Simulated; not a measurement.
# Y6Be: one candidate of a structure search

The task: take a trial cell of Y6Be to zero force and stress.

Computed with an electronic-structure code (DFT PBE, scalar-relativistic, plane waves, PAW, unless a step's input says otherwise).

### 1 The structure to begin with

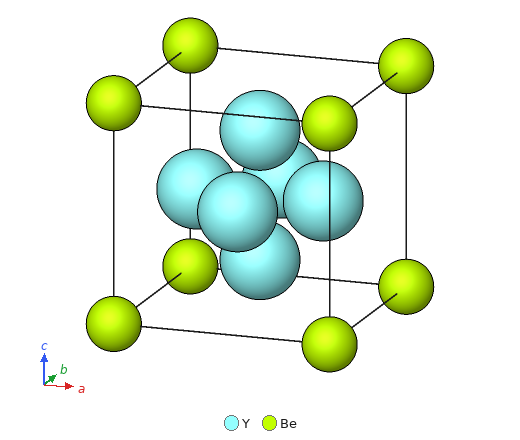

Start, viewed slightly off an axis; yttrium teal, beryllium green. Atoms on the faces are drawn again on the opposite ones.

Coordinates:

```xyz
7
Lattice="5.2050 0.0000 0.0000 0.0000 5.2050 0.0000 0.0000 0.0000 5.2050" Properties=species:S:1:pos:R:3 pbc="T T T"
Y     1.0774    2.6025    2.6025
Y     2.6025    1.0774    2.6025
Y     4.1276    2.6025    2.6025
Y     2.6025    4.1276    2.6025
Y     2.6025    2.6025    1.0774
Y     2.6025    2.6025    4.1276
Be    0.0000    0.0000    0.0000
```

A structure generator made this guess: species swapped into a database cell of GdB6 (Pm-3m, No. 221), with Be on the Gd sites and Y on the B sites. Lengths come from tabulated atomic sizes and are only a guess.

### 2 The guess as it stands, on a coarse mesh

Input file input.yaml:

```yaml
crystal:
  lattice:
    - [5.20501264, 0.0, 0.0]
    - [0.0, 5.20501264, 0.0]
    - [0.0, 0.0, 5.20501264]
  atoms:
    - { symbol: "Y", position: [0.207, 0.5, 0.5] }
    - { symbol: "Y", position: [0.5, 0.207, 0.5] }
    - { symbol: "Y", position: [0.793, 0.5, 0.5] }
    - { symbol: "Y", position: [0.5, 0.793, 0.5] }
    - { symbol: "Y", position: [0.5, 0.5, 0.207] }
    - { symbol: "Y", position: [0.5, 0.5, 0.793] }
    - { symbol: Be, position: [0.0, 0.0, 0.0] }
basis:
  ecutwfc: 420
kpoints:
  mp_grid: { grid: [4, 4, 4] }
hamiltonian:
  xc: pbe
scf:
  occupations: { method: gaussian, width: 0.1 }
  lower_state_search: "off"
output:
  forces: true
  stress: true
  eigenvalues: true
```

Launch:

```console
dft run input.yaml --threads 1 --pin off --max-ram 2048MiB --backend cpu --events-out ev --progress --plain --runs-dir out
```

Output, shortened:

```text
Warning: RAYON_NUM_THREADS=1 ignored (pool sized by the plan → 1); use --threads N
[...]
Pseudopotentials: kind: paw
Pseudopotential: Y, paw, valence charge 11, recommended cutoff 420 eV (normal), Y.paw
Pseudopotential: Be, paw, valence charge 2, recommended cutoff 420 eV (normal), Be.paw
Functional definition: PBE
[...]
Crystal: 7 atoms, lattice volume = 141.015 Å³
Basis set: ecut = 420 eV, 2777 PW (Γ), exchange–correlation on 72×72×72 points (8 copies of the dense FFT grid, shifted against one another)
Bands: 41, of which v1, the nominal top of the filled ones, is band 34 counted from 1 (33 counted from 0)
Symmetry: 48 space group operations
Space group: Pm-3m (ITA 221), of the structure as read, at distance tolerance 5.2e-5 Å
[...]
E sigma→0 (E₀):  -23133.512057 eV
Entropy (-TS):   -0.033830 eV (-4.833 meV/atom)
Fermi energy:    13.304621 eV
[...]
--- Forces (eV/Å), atoms counted from 1 ---
  atom   1  Y    -17.50025832     0.00000000     0.00000000
  atom   2  Y      0.00000000   -17.50025832     0.00000000
  atom   3  Y     17.50025832     0.00000000     0.00000000
  atom   4  Y     -0.00000000    17.50025832     0.00000000
  atom   5  Y     -0.00000000     0.00000000   -17.50025832
  atom   6  Y     -0.00000000     0.00000000    17.50025832
  atom   7  Be    -0.00000000     0.00000000    -0.00000000
[...]
--- Stress (GPa, compression-positive) ---
      109.429268       0.000000       0.000000
        0.000000     109.429268       0.000000
        0.000000       0.000000     109.429268
  P = ⅓ Tr σ = 109.4293 GPa (1094.293 kbar)
--- Band table (eV; the first three rows and the last of 10) ---
[...]
```

It took 4.1 s on 1 thread of Intel Xeon Platinum 8259CL at 2.50GHz (Skylake/Cascade Lake), shared host; peak memory 0.44 GiB.

The probe gives pressure 109.4 GPa, largest force 17.50 eV/Å, gap on this mesh none (metal). A guess like this is first relaxed loosely on the coarse mesh.

(Continued in part 2 of 4.)
